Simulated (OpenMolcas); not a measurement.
# C2H6Cl2Si (dichlorodimethylsilane): a chain of runs, part 2 of 3

OpenMolcas 26.06. Earlier steps stand in the parts before.

## (5) An energy scan at SC-NEVPT2(2,2)/ANO-R1 (sfX2C, RICD fitting, pt2 variant SC-NEVPT2) (run 4)

File step4.input:

```
* C2H6Cl2Si NEVPT2
>>> EXPORT MOLCAS_PRINT=2
>>> COPY $CurrDir/step2.RasOrb $Project.RasOrb
>>> ForEach K in (1, 2, 3, 4, 5, 6, 7, 8, 9)
&gateway
coord = $CurrDir/point$K.xyz
basis = ANO-R1
group = NoSym
ricd
&seward
&rasscf
fileorb = $Project.RasOrb
spin = 1
nactel = 2 0 0
inactive = 32
ras2 = 2
orblisting = Nothing
&caspt2
sc-nevpt2
frozen = 17
>>> EndDo
```

Run with:

```bash
export MOLCAS_MEM=1860
pymolcas step4.input > step4.log
```

Standard output:

```text
--- Start Module: gateway ---

                                              &GATEWAY

                       available to each process: 1.9 GB of memory, 1 thread

++    Symmetry information:
      ---------------------

                    Character Table for C1

                             E
                    a        1  x, y, xy, Rz, z, xz, Ry, yz, Rx, I
--

++    Basis set information:
      ----------------------

      Basis set label: C.ANO-R...3S2P1D.

      Electronic valence basis set:
      ------------------
      Associated Effective Charge   6.000000 au
      Associated Actual Charge      6.000000 au
      Nuclear Model: Finite nucleus - Gaussian distribution
        Gaussian exponent, Xi/bohr**(-2):  6.80775E+08

      Shell  nPrim  nBasis  Cartesian Spherical Contaminant
         s      12       3        X
         p       7       2        X
         d       3       1                 X

      Basis set label: SI.ANO-R...4S3P1D.

      Electronic valence basis set:
      ------------------
      Associated Effective Charge  14.000000 au
      Associated Actual Charge     14.000000 au
      Nuclear Model: Finite nucleus - Gaussian distribution
        Gaussian exponent, Xi/bohr**(-2):  4.34677E+08

      Shell  nPrim  nBasis  Cartesian Spherical Contaminant
         s      16       4        X
         p      11       3        X
         d       7       1                 X

      Basis set label: C.ANO-R...3S2P1D.

      Electronic valence basis set:
      ------------------
      Associated Effective Charge   6.000000 au
      Associated Actual Charge      6.000000 au
      Nuclear Model: Finite nucleus - Gaussian distribution
        Gaussian exponent, Xi/bohr**(-2):  6.80775E+08

      Shell  nPrim  nBasis  Cartesian Spherical Contaminant
         s      12       3        X
         p       7       2        X
         d       3       1                 X

      Basis set label: CL.ANO-R...4S3P1D.

      Electronic valence basis set:
      ------------------
      Associated Effective Charge  17.000000 au
      Associated Actual Charge     17.000000 au
      Nuclear Model: Finite nucleus - Gaussian distribution
        Gaussian exponent, Xi/bohr**(-2):  3.84638E+08

      Shell  nPrim  nBasis  Cartesian Spherical Contaminant
         s      17       4        X
         p      11       3        X
         d       7       1                 X

      Basis set label: H.ANO-R...2S1P.

      Electronic valence basis set:
      ------------------
      Associated Effective Charge   1.000000 au
      Associated Actual Charge      1.000000 au
      Nuclear Model: Finite nucleus - Gaussian distribution
        Gaussian exponent, Xi/bohr**(-2):  2.12482E+09

      Shell  nPrim  nBasis  Cartesian Spherical Contaminant
         s       7       2        X
         p       4       1        X
--

++    Molecular structure info:
      -------------------------

                    ************************************************
                    **** Cartesian Coordinates / bohr, angstrom ****
                    ************************************************

     Center  Label                x              y              z                     x              y              z
        1      C1              -2.499650       0.518424       0.880425             -1.322758       0.274338       0.465901
        2      SI2              0.093428       0.757364      -0.888908              0.049440       0.400780      -0.470390
        3      C3               2.671940      -1.424135       0.017650              1.413930      -0.753620       0.009340
[... 7 lines of this table left out ...]
       11      H11              2.038259      -3.383422      -0.135871              1.078600      -1.790430      -0.071900

                    ***************************************
                    *    InterNuclear Distances / bohr    *
                    ***************************************

               1 C1            2 SI2           3 C3            4 CL4           5 CL5           6 H6
    1 C1       0.000000
    2 SI2      3.148284        0.000000
    3 C3       5.591357        3.497072        0.000000
    4 CL4      5.732223        3.889290        6.003549        0.000000
[... 6 lines of this table left out ...]
   11 H11      6.070410        4.636329        2.064928        6.346707        7.833189        6.655763

               7 H7            8 H8            9 H9           10 H10          11 H11
    7 H7       0.000000
    8 H8       3.349741        0.000000
    9 H9       7.954181        6.654815        0.000000
   10 H10      8.896903        7.837360        3.349751        0.000000
   11 H11      7.953787        5.746509        3.356424        3.349737        0.000000

                    *******************************************
                    *    InterNuclear Distances / angstrom    *
                    *******************************************

               1 C1            2 SI2           3 C3            4 CL4           5 CL5           6 H6
    1 C1       0.000000
    2 SI2      1.666000        0.000000
    3 C3       2.958818        1.850571        0.000000
    4 CL4      3.033362        2.058124        3.176941        0.000000
[... 6 lines of this table left out ...]
   11 H11      3.212323        2.453440        1.092713        3.358533        4.145145        3.522078

[... 145 lines left out ...]
                                         RASSCF iterations: Energy and convergence statistics
[... 23 lines left out ...]
      conf/sym  11     Coeff  Weight
[... 24 lines left out ...]
      Final state energy(ies):
[... 102 lines left out ...]
      Spin density orbitals for root   1 are written to the SPDORB.1 file
[... 93 lines left out ...]
      Reference energy:       -1290.8150866174
[... 16 lines left out ...]
      Total energy:           -1291.4664322565
[... 315 lines left out ...]
      Convergence after 11 iterations
[... 16 lines left out ...]
      Natural orbitals and occupation numbers for root  1
[... 23 lines left out ...]
::    RASSCF root number  1 Total energy:  -1290.83806380
[... 111 lines left out ...]
 ###    WARNING: User changed nr of frozen orbitals.                         ###
[... 84 lines left out ...]
      Total energy:           -1291.4876192166
[... 15 lines left out ...]
      Reference weight:           0.80011
[... 320 lines left out ...]
      Note: transformation to natural orbitals
[... 12 lines left out ...]
      *                                                    Final results                                                     *
[... 20 lines left out ...]
      Von Neumann Entropy (Root   1) =  0.09611
[... 156 lines left out ...]
      Imaginary shift                            0.00
[... 40 lines left out ...]
      Reference weight:           0.79890
[... 27 lines left out ...]
::    SC-NEVPT2 Root  1     Total energy:  -1291.48102094
[... 309 lines left out ...]
      printout of CI-coefficients larger than  0.05 for root  1
[... 12 lines left out ...]
++    Final optimization conditions:
[... 46 lines left out ...]
      Dipole Moment (debye):
[... 145 lines left out ...]
 Compute H0 matrices for state    1
[... 29 lines left out ...]
  FINAL SC-NEVPT2 RESULT:
[... 240 lines left out ...]
      Nuclear repulsion energy =  344.21469699
[... 91 lines left out ...]
      energy=   -1290.764456
[... 15 lines left out ...]
      RASSCF energy for state  1                  -1290.76445601
[... 112 lines left out ...]
      Natural orbitals for root   1 are written to the RASORB.1 file
[... 92 lines left out ...]
  FINAL PC-NEVPT2 RESULT:
[... 15 lines left out ...]
      Reference energy:       -1290.7644560060
[... 307 lines left out ...]
                                         RASSCF iterations: Energy and convergence statistics
[... 23 lines left out ...]
      conf/sym  11     Coeff  Weight
[... 24 lines left out ...]
      Final state energy(ies):
[... 103 lines left out ...]
      Spin density orbitals for root   1 are written to the SPDORB.1 file
[... 93 lines left out ...]
      Reference energy:       -1290.7275869476
[... 16 lines left out ...]
      Total energy:           -1291.3657184805
[... 315 lines left out ...]
      Convergence after 10 iterations
[... 16 lines left out ...]
      Natural orbitals and occupation numbers for root  1
[... 23 lines left out ...]
::    RASSCF root number  1 Total energy:  -1290.70737182
[... 112 lines left out ...]
 ###    WARNING: User changed nr of frozen orbitals.                         ###
[... 84 lines left out ...]
      Total energy:           -1291.3413114932
[... 15 lines left out ...]
      Reference weight:           0.79939
[... 322 lines left out ...]
      Note: transformation to natural orbitals
[... 12 lines left out ...]
      *                                                    Final results                                                     *
[... 20 lines left out ...]
      Von Neumann Entropy (Root   1) =  0.97822
[... 157 lines left out ...]
      Imaginary shift                            0.00
[... 40 lines left out ...]
      Reference weight:           0.80014
[... 27 lines left out ...]
::    SC-NEVPT2 Root  1     Total energy:  -1291.33226286
[... 311 lines left out ...]
      printout of CI-coefficients larger than  0.05 for root  1
[... 12 lines left out ...]
++    Final optimization conditions:
[... 46 lines left out ...]
      Dipole Moment (debye):
[... 26 lines left out ...]
      Total       -0.7329   0.7509  -0.9821  -0.2715  -0.2715   0.2436   0.2458   0.2436   0.2579   0.2585

                   H11
      Nuclear      1.0000
      Electronic  -0.7421

      Total        0.2579
--

      Natural Bond Order analysis for root number:  1

++    Natural Bond Order analysis
      ---------------------------
      Based on LoProp computed density
      -------------------------------------------------------------------------------------
      Atom A       Atom B       Bond Order
      -------------------------------------------------------------------------------------
      NBO located      0.997 non-bonded electrons on atom C1
      NBO located      0.997 non-bonded electrons on atom SI2
      NBO located      1.000 non-bonded electrons on atom SI2
      NBO located      1.000 non-bonded electrons on atom SI2
      NBO located      0.999 non-bonded electrons on atom SI2
      NBO located      0.999 non-bonded electrons on atom SI2
      NBO located      0.997 non-bonded electrons on atom C3
      NBO located      1.017 non-bonded electrons on atom CL4
      NBO located      1.006 non-bonded electrons on atom CL4
      NBO located      0.998 non-bonded electrons on atom CL4
      NBO located      1.000 non-bonded electrons on atom CL4
      NBO located      1.000 non-bonded electrons on atom CL4
      NBO located      1.000 non-bonded electrons on atom CL4
      NBO located      1.000 non-bonded electrons on atom CL4
      NBO located      0.992 non-bonded electrons on atom CL5
      NBO located      0.998 non-bonded electrons on atom CL5
      NBO located      1.000 non-bonded electrons on atom CL5
      NBO located      1.000 non-bonded electrons on atom CL5
      NBO located      1.000 non-bonded electrons on atom CL5
      NBO located      1.000 non-bonded electrons on atom CL5
      The remaining   16.304 electrons are to be considered as diffuse
--

--

      Average orbitals are written to the RASORB file
      Natural orbitals for root   1 are written to the RASORB.1 file
      Spin density orbitals for root   1 are written to the SPDORB.1 file

--- Stop Module: rasscf /rc=_RC_ALL_IS_WELL_ ---
--- Module rasscf spent 3 seconds ---

--- Start Module: caspt2 ---

                                              &CASPT2

                       available to each process: 1.9 GB of memory, 1 thread

 ###############################################################################
 ###    WARNING: User changed nr of frozen orbitals.                         ###
 ###############################################################################

++    Wave function specifications:
      -----------------------------

      Number of closed shell electrons          30
      Number of electrons in active shells       2
      Max number of holes in RAS1 space          0
      Max number of electrons in RAS3 space      0
      Number of inactive orbitals               15
      Number of active orbitals                  2
      Number of secondary orbitals              78
      Spin quantum number                      0.0
      State symmetry                             1
      Number of CSFs                             3
      Number of CASSCF root(s) available         1
      NEVPT2 state passed to geometry opt.       1
      A file JOBMIX will be created
      This is a CASSCF or RASSCF reference function
--

++    Orbital specifications:
      -----------------------

      Symmetry species                           1
                                                 a
      Frozen orbitals                           17
      Inactive orbitals                         15
      Active orbitals                            2
      Secondary orbitals                        78
      Deleted orbitals                           0
      Number of basis functions                112
--

++    NEVPT2 specifications:
      ----------------------

      Type of calculation                        SS-NEVPT2
      Internal contraction for energies          partially and strongly contracted
                                                 (PC-NEVPT2 and SC-NEVPT2)
      Denominator threshold for SC-NEVPT2        1.00E-09
      Fock operator                              state-specific
      0th-order Hamiltonian                      DYALL
      IPEA shift                                 0.00
      Real shift                                 0.00
      Imaginary shift                            0.00
      The input orbitals will be transformed to quasi-canonical
--

--------------------------------------------------------------------------------
 Estimated memory requirements:
  POLY3 :                   250070
  RHS:                     1025540
  SIGMA :                   989440
  PRPCTL:                        0
 Available workspace:    232482498

++ NEVPT2 computation for group   1

********************************************************************************
 Multi-State initialization phase begins for group   1
--------------------------------------------------------------------------------
********************************************************************************
 Compute H0 matrices for state    1
--------------------------------------------------------------------------------
--------------------------------------------------------------------------------
 H0 matrices have been computed.

********************************************************************************
  NEVPT2 EQUATION SOLUTION
--------------------------------------------------------------------------------

  Total nr of NEVPT2 parameters:
   Before reduction:      925470
   After  reduction:      910722

 Variance of |WF0>:       1.7701270497
-----------------------------------------------------------------------------------------------------------------------------

  FINAL PC-NEVPT2 RESULT:

      Reference energy:       -1290.6993018538
      E2 (Non-variational):      -0.6310833765
      E2 (Variational):          -0.6310833765
      Total energy:           -1291.3303852303
      Residual norm:              0.0000000000
      Reference weight:           0.80037

      Contributions to the PC-NEVPT2 correlation energy
      Active & Virtual Only:         -0.0000121592
      One Inactive Excited:          -0.0559652915
      Two Inactive Excited:          -0.5751059257

  FINAL SC-NEVPT2 RESULT:

      Reference energy:       -1290.6993018538
      E2 (Non-variational):      -0.6310790497
      E2 (Variational):          -0.6310790497
      Total energy:           -1291.3303809035
      Residual norm:              0.0000000000
      Reference weight:           0.80038

      Contributions to the SC-NEVPT2 correlation energy
      Active & Virtual only:         -0.0000122008
      One Inactive Excited:          -0.0559609693
      Two Inactive Excited:          -0.5751058796

   (Skip denominator check etc. with SC-NEVPT2 wavefunction)

   (Skipping property calculation,
    use PROP keyword to activate)
--

  Total SC-NEVPT2 energies:
::    SC-NEVPT2 Root  1     Total energy:  -1291.33038090

  A NEW JOBIPH FILE NAMED 'JOBMIX' IS PREPARED.
********************************************************************************
--- Stop Module: caspt2 /rc=_RC_ALL_IS_WELL_ ---

>>> END FOREACH

.##################.
.# Happy landing! #.
.##################.

    Timing: Wall=83.98 User=78.40 System=5.28
```

Run time: 85 s. Hardware: 1 thread of Intel Xeon 6975P-C (Granite Rapids), shared host; peak memory 0.1 GiB.

The scan, from its lowest point:

| Si2–C1 (Å) | energy (kJ/mol) |
| --- | --- |
| 1.666 | 55.4 |
| 1.851 | 0.0 |
| 2.036 | 17.1 |
| 2.313 | 94.0 |
| 2.683 | 210.4 |
| 3.146 | 319.9 |
| 3.701 | 384.1 |
| 4.441 | 407.7 |
| 5.552 | 412.6 |

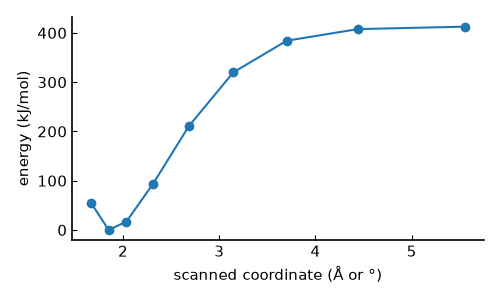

Energy along the scan.

[end of part 2 of 3]
